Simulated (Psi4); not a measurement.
**BSiH$_{5}$S: interaction calculation (part 1 of 3)**

BSiH$_{5}$S, computed with SCS-MP2/def2-SVPD, RHF (Psi4 1.11).

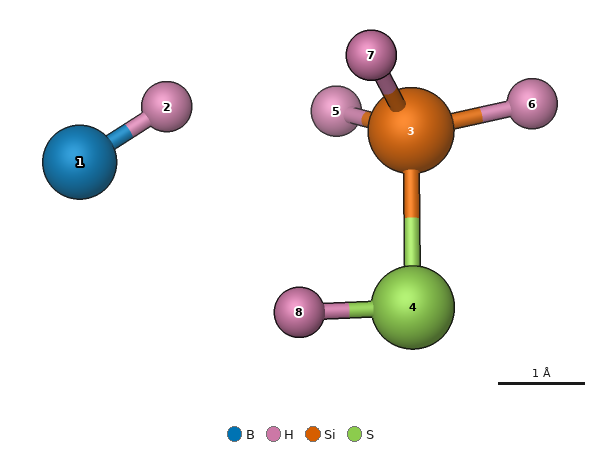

The structure as given in the input (ball-and-stick view, seen at a tilt; atoms are numbered from 1 in the order of the input). Bond lengths as drawn: B–H 1.23 Å, H–S 1.34 Å, H–Si 1.48 Å and S–Si 2.14 Å.

Key numbers:

- outcome: converged
- basis functions: 111
- hardware: 1 thread of AMD EPYC (Zen 5), 32 GiB of memory available, shared host
- wall time: 15 s
- peak memory: 0.83 GiB

Input file (job.inp):
```
memory 1.6 GB

molecule {
  0 1
  B      0.000000     0.000000    -0.616200
  H      0.000000     0.000000     0.616200
  --
  0 1
  Si     1.843600     0.689470     2.718050
  S      3.270070     1.742780     1.525040
  H      0.452350     1.092550     2.390820
  H      2.164300     1.066810     4.115010
  H      1.968040    -0.780500     2.548520
  H      2.809090     1.268140     0.355570
  symmetry c1
  no_reorient
  no_com
}

set {
  reference rhf
  freeze_core true
}

E, wfn = energy("scs-mp2/def2-SVPD", bsse_type='cp', return_wfn=True)
print_variables()
```

Command:
```bash
psi4 -n 1 job.inp job.out
```

What the program printed:
```
Psi4 1.11 release

  //>>>>>>>>>>>>>>>>>>>>>>>>>>>>>>>>>>>//
  //   ManyBody Setup: N-Body Levels 2 //
  //<<<<<<<<<<<<<<<<<<<<<<<<<<<<<<<<<<<//

    Model chemistry "(auto)" (§A):          3
        Number of 1-body computations:      2 (nocp: 0, cp: 2, vmfc_compute: 0)
        Number of 2-body computations:      1 (nocp: 0, cp: 1, vmfc_compute: 0)

    -----------------------------------------------------------------------
                               Psi4 1.11 release

    h
    h
    h

    -----------------------------------------------------------------------

    Memory:     1.5 GiB
    Threads:    1
                ecpint, einsums, f̶o̶r̶t̶e̶, gauxc, gcp, g̶d̶m̶a̶, geometric, g̶p̶u̶_̶d̶f̶c̶c̶,
                i̶n̶t̶e̶g̶r̶a̶t̶o̶r̶x̶x̶, i̶p̶i̶, libefp, m̶d̶i̶, m̶p̶2̶d̶, m̶r̶c̶c̶, ooo,
                o̶p̶e̶n̶f̶e̶r̶m̶i̶o̶n̶p̶s̶i̶4̶, pcmsolver, p̶s̶i̶4̶f̶o̶c̶k̶c̶i̶, p̶s̶i̶x̶a̶s̶,
                p̶y̶e̶i̶n̶s̶u̶m̶s̶, r̶e̶s̶p̶, s̶i̶m̶i̶n̶t̶, s̶n̶s̶m̶p̶2̶,
                v̶2̶r̶d̶m̶_̶c̶a̶s̶s̶c̶f̶

   => Loading Basis Set <=

    Name: DEF2-SVPD
    Role: ORBITAL
    Keyword: BASIS

         ---------------------------------------------------------
                                   SCF
                              RHF Reference
                        1 Threads,   1525 MiB Core
         ---------------------------------------------------------

  ==> Geometry <==

    Molecular point group: c1
    Full point group: C1

    Geometry (in Bohr), charge = 0, multiplicity = 1:

       Center              X                  Y                   Z               Mass
    ------------   -----------------  -----------------  -----------------  -----------------
      Gh(B)           0.000000000000     0.000000000000    -1.164449238507    11.009305360000
      Gh(H)           0.000000000000     0.000000000000     1.164449238507     1.007825032230
         SI           3.483899084894     1.302909471719     5.136370095301    27.976926534650
         S            6.179536711076     3.293376896925     2.881907930368    31.972071174400
         H            0.854817612851     2.064620278369     4.517995015267     1.007825032230
         H            4.089934253328     2.015978727900     7.776241903520     1.007825032230
         H            3.719056603946    -1.474931240920     4.816004825252     1.007825032230
         H            5.308410761762     2.396437288738     0.671929918429     1.007825032230

  Running in c1 symmetry.

  Rotational constants: A =      0.22151  B =      0.02079  C =      0.01914 [cm^-1]
  Rotational constants: A =   6640.66548  B =    623.25331  C =    573.80479 [MHz]
  Nuclear repulsion =   89.238680233158647

  Charge       = 0
  Multiplicity = 1
  Electrons    = 34
  Nalpha       = 17
  Nbeta        = 17

  ==> Algorithm <==

  SCF Algorithm Type is PK.
  DIIS enabled.
  MOM disabled.
  Fractional occupation disabled.
  Guess Type is SAD.
  Energy threshold   = 1.00e-08
  Density threshold  = 1.00e-08
  Integral threshold = 1.00e-12

  ==> Primary Basis <==

  Basis Set: DEF2-SVPD
    Blend: DEF2-SVPD
    Number of shells: 49
    Number of basis functions: 111
    Number of Cartesian functions: 117
    Spherical Harmonics?: true
    Max angular momentum: 2

  ==> Integral Setup <==

  Using in-core PK algorithm.
   Calculation information:
      Number of atoms:                   8
      Number of AO shells:              49
      Number of primitives:             85
      Number of atomic orbitals:       117
      Number of basis functions:       111

      Integral cutoff                 1.00e-12
      Number of threads:                 1

  Performing in-core PK
  Using 38644872 doubles for integral storage.
  We computed 716706 shell quartets total.
  Whereas there are 750925 unique shell quartets.

  ==> DiskJK: Disk-Based J/K Matrices <==

    J tasked:                  Yes
    K tasked:                  Yes
    wK tasked:                  No
    Memory [MiB]:             1144
    Schwarz Cutoff:          1E-12

  Minimum eigenvalue in the overlap matrix is 4.0318552607E-04.
  Reciprocal condition number of the overlap matrix is 5.2995561683E-05.
    Using symmetric orthogonalization.

  ==> Pre-Iterations <==

  SCF Guess: Superposition of Atomic Densities via on-the-fly atomic UHF (no occupation information).

   -------------------------
    Irrep   Nso     Nmo
   -------------------------
     A        111     111
   -------------------------
    Total     111     111
   -------------------------

  ==> Iterations <==

                        Total Energy        Delta E     RMS |[F,P]|

   @RHF iter SAD:  -688.16754704050516   -6.88168e+02   0.00000e+00
   @RHF iter   1:  -688.56406646509345   -3.96519e-01   1.75488e-03 ADIIS/DIIS
   @RHF iter   2:  -688.59845647789336   -3.43900e-02   6.08062e-04 ADIIS/DIIS
   @RHF iter   3:  -688.60256371095841   -4.10723e-03   1.93091e-04 ADIIS/DIIS
   @RHF iter   4:  -688.60329392421806   -7.30213e-04   3.16284e-05 DIIS
   @RHF iter   5:  -688.60331756831181   -2.36441e-05   7.42145e-06 DIIS
   @RHF iter   6:  -688.60331882287869   -1.25457e-06   2.20167e-06 DIIS
   @RHF iter   7:  -688.60331891965802   -9.67793e-08   4.45820e-07 DIIS
   @RHF iter   8:  -688.60331892397801   -4.31999e-09   8.97261e-08 DIIS
   @RHF iter   9:  -688.60331892417480   -1.96792e-10   2.10406e-08 DIIS
   @RHF iter  10:  -688.60331892417867   -3.86535e-12   5.56277e-09 DIIS
  Energy and wave function converged.

  ==> Post-Iterations <==

    Orbital Energies [Eh]
    ---------------------

    Doubly Occupied:

       1A    -91.928466     2A    -68.789855     3A     -8.962030
       4A     -6.649816     5A     -6.648951     6A     -6.646958
       7A     -6.156071     8A     -4.267217     9A     -4.266181
      10A     -4.265939    11A     -0.975471    12A     -0.716978
      13A     -0.561705    14A     -0.505278    15A     -0.489259
      16A     -0.454310    17A     -0.380051

    Virtual:

      18A      0.044153    19A      0.083264    20A      0.094485
      21A      0.109804    22A      0.116082    23A      0.121196
      24A      0.137247    25A      0.143555    26A      0.158268
      27A      0.178912    28A      0.204003    29A      0.209949
      30A      0.222669    31A      0.223931    32A      0.227459
      33A      0.234067    34A      0.239837    35A      0.243772
      36A      0.248706    37A      0.257308    38A      0.264980
      39A      0.302840    40A      0.313577    41A      0.337348
      42A      0.339894    43A      0.348863    44A      0.357825
      45A      0.371696    46A      0.391077    47A      0.393899
      48A      0.412462    49A      0.423949    50A      0.440372
      51A      0.449360    52A      0.457569    53A      0.468625
      54A      0.484286    55A      0.489491    56A      0.504410
      57A      0.509793    58A      0.533124    59A      0.556304
      60A      0.566928    61A      0.591465    62A      0.606853
      63A      0.614192    64A      0.691473    65A      0.791222
      66A      0.801889    67A      0.816677    68A      0.862153
      69A      0.876745    70A      0.883535    71A      0.910921
      72A      0.948425    73A      0.974668    74A      1.005204
      75A      1.046537    76A      1.055476    77A      1.092378
      78A      1.107033    79A      1.222038    80A      1.247876
      81A      1.276349    82A      1.308538    83A      1.328851
      84A      1.347786    85A      1.512591    86A      1.575326
      87A      1.671397    88A      1.772381    89A      1.818065
      90A      1.824519    91A      1.827236    92A      1.864809
      93A      1.897225    94A      1.933370    95A      1.945649
      96A      1.951651    97A      1.974710    98A      1.980777
      99A      2.036452   100A      2.101278   101A      2.152016
     102A      2.178973   103A      2.321501   104A      2.411753
     105A      2.526592   106A      2.534667   107A      2.560522
     108A      2.586865   109A      2.599207   110A      3.767314
     111A     12.915134

    Final Occupation by Irrep:
              A
    DOCC [    17 ]
    NA   [    17 ]
    NB   [    17 ]

  @RHF Final Energy:  -688.60331892417867

   => Energetics <=

    Nuclear Repulsion Energy =             89.2386802331586466
    One-Electron Energy =               -1130.3549264931687048
    Two-Electron Energy =                 352.5129273358314208
    Total Energy =                       -688.6033189241786658

Computation Completed

Properties will be evaluated at   0.000000,   0.000000,   0.000000 [a0]

Properties computed using the SCF density matrix

 Multipole Moments:

 ------------------------------------------------------------------------------------
     Multipole            Electronic (a.u.)      Nuclear  (a.u.)        Total (a.u.)
 ------------------------------------------------------------------------------------

 L = 1.  Multiply by 2.5417464519 to convert [e a0] to [Debye]
 Dipole X            :       -161.9853552          161.6193938           -0.3659614
 Dipole Y            :        -76.2410385           75.9368680           -0.3041705
 Dipole Z            :       -135.8913555          135.8018799           -0.0894757
 Magnitude           :                                                    0.4842038

 ------------------------------------------------------------------------------------

	total time  =          2 seconds =       0.03 minutes
 MINTS: Wrapper to libmints.

   Calculation information:
      Number of threads:                 1
      Number of atoms:                   8
      Number of AO shells:              49
      Number of SO shells:              49
      Number of primitives:             85
      Number of atomic orbitals:       117
      Number of basis functions:       111

      Number of irreps:                  1
      Integral cutoff                 1.00e-12
      Number of functions per irrep: [ 111 ]

 OEINTS: Overlap, kinetic, potential, dipole, and quadrupole integrals
         stored in file 35.

      Computing two-electron integrals...done
      Computed 18298896 non-zero two-electron integrals.
        Stored in file 33.

  Module OCC Options:
  ----------------------------------------------------------------------------
  ACTIVE                        => (empty)
  BASIS_RELATIVISTIC            => (empty)
  BENCH                         => (empty)
  CACHELEVEL                    => (empty)
  CCL_ENERGY                    => (empty)
  CC_MAXITER                    => (empty)
  CC_TYPE                       => (empty)
  CEPA_OS_SCALE                 => (empty)
  CEPA_SOS_SCALE                => (empty)
  CEPA_SS_SCALE                 => (empty)
  CEPA_TYPE                     => (empty)
  CI_TYPE                       => (empty)
  CUBEPROP_BASIS_FUNCTIONS      => (empty)
  CUBEPROP_FILEPATH             => (empty)
  CUBEPROP_ISOCONTOUR_THRESHOLD => (empty)
  CUBEPROP_ORBITALS             => (empty)
  CUBEPROP_TASKS                => (empty)
  CUBIC_BASIS_TOLERANCE         => (empty)
  CUBIC_BLOCK_MAX_POINTS        => (empty)
  CUBIC_GRID_OVERAGE            => (empty)
  CUBIC_GRID_SPACING            => (empty)
  CUTOFF                        => (empty)
  DDX                           => (empty)
  DEBUG                         => (empty)
  DERTYPE                       => (empty)
  DF_BASIS_CC                   => (empty)
  DIE_IF_NOT_CONVERGED          => (empty)
  DIIS_MAX_VECS                 => (empty)
  DIIS_MIN_VECS                 => (empty)
  DKH_ORDER                     => (empty)
  DOCC                          => (empty)
  DO_DIIS                       => (empty)
  DO_LEVEL_SHIFT                => (empty)
  DO_SCS                        => (empty)
  DO_SOS                        => (empty)
  E3_SCALE                      => (empty)
  EA_POLES                      => (empty)
  EKT_EA                        => (empty)
  EKT_IP                        => (empty)
  EP_EA_POLES                   => (empty)
  EP_IP_POLES                   => (empty)
  EP_MAXITER                    => (empty)
  EXTERNAL_POTENTIAL_SYMMETRY   => (empty)
  E_CONVERGENCE                 => 1e-06           !
  FREEZE_CORE                   => TRUE            !
  FREEZE_CORE_POLICY            => (empty)
  FROZEN_DOCC                   => (empty)
  FROZEN_UOCC                   => (empty)
  INTEGRAL_PACKAGE              => (empty)
  IP_POLES                      => (empty)
  LEVEL_SHIFT                   => (empty)
  LITERAL_CFOUR                 => (empty)
  LS_THC_BASIS_TOLERANCE        => (empty)
  LS_THC_DF                     => (empty)
  LS_THC_PRUNING_SCHEME         => (empty)
  LS_THC_RADIAL_POINTS          => (empty)
  LS_THC_SPHERICAL_POINTS       => (empty)
  LS_THC_S_EPSILON              => (empty)
  LS_THC_WEIGHTS_TOLERANCE      => (empty)
  MAT_NUM_COLUMN_PRINT          => (empty)
  MAX_MOGRAD_CONVERGENCE        => (empty)
  MAX_RADIAL_MOMENT             => (empty)
  MBIS_D_CONVERGENCE            => (empty)
  MBIS_MAXITER                  => (empty)
  MBIS_PRUNING_SCHEME           => (empty)
  MBIS_RADIAL_POINTS            => (empty)
  MBIS_SPHERICAL_POINTS         => (empty)
  MOGRAD_DAMPING                => (empty)
  MOLDEN_WITH_VIRTUAL           => (empty)
  MO_MAXITER                    => (empty)
  MO_READ                       => (empty)
  MO_STEP_MAX                   => (empty)
  MO_WRITE                      => (empty)
  MP2_OS_SCALE                  => (empty)
  MP2_SOS_SCALE                 => (empty)
  MP2_SOS_SCALE2                => (empty)
  MP2_SS_SCALE                  => (empty)
  MP2_TYPE                      => (empty)
  MP_TYPE                       => (empty)
  NAT_ORBS                      => (empty)
  NUM_FROZEN_DOCC               => (empty)
  NUM_FROZEN_UOCC               => (empty)
  NUM_GPUS                      => (empty)
  OCC_ORBS_PRINT                => (empty)
  OEPROP                        => (empty)
  OPT_METHOD                    => (empty)
  ORBITAL_OPTIMIZER_PACKAGE     => (empty)
  ORB_OPT                       => FALSE           !
  ORB_RESP_SOLVER               => (empty)
  ORTH_TYPE                     => (empty)
  OS_SCALE                      => (empty)
  PARENT_SYMMETRY               => (empty)
  PCG_BETA_TYPE                 => (empty)
  PCG_CONVERGENCE               => (empty)
  PCG_MAXITER                   => (empty)
  PCM                           => (empty)
  PE                            => (empty)
  PRINT                         => (empty)
  PRINT_NOONS                   => (empty)
  PROPERTIES                    => (empty)
  PROPERTIES_ORIGIN             => (empty)
  PUREAM                        => (empty)
  QC_MODULE                     => (empty)
  RAS1                          => (empty)
  RAS2                          => (empty)
  RAS3                          => (empty)
  RAS4                          => (empty)
```
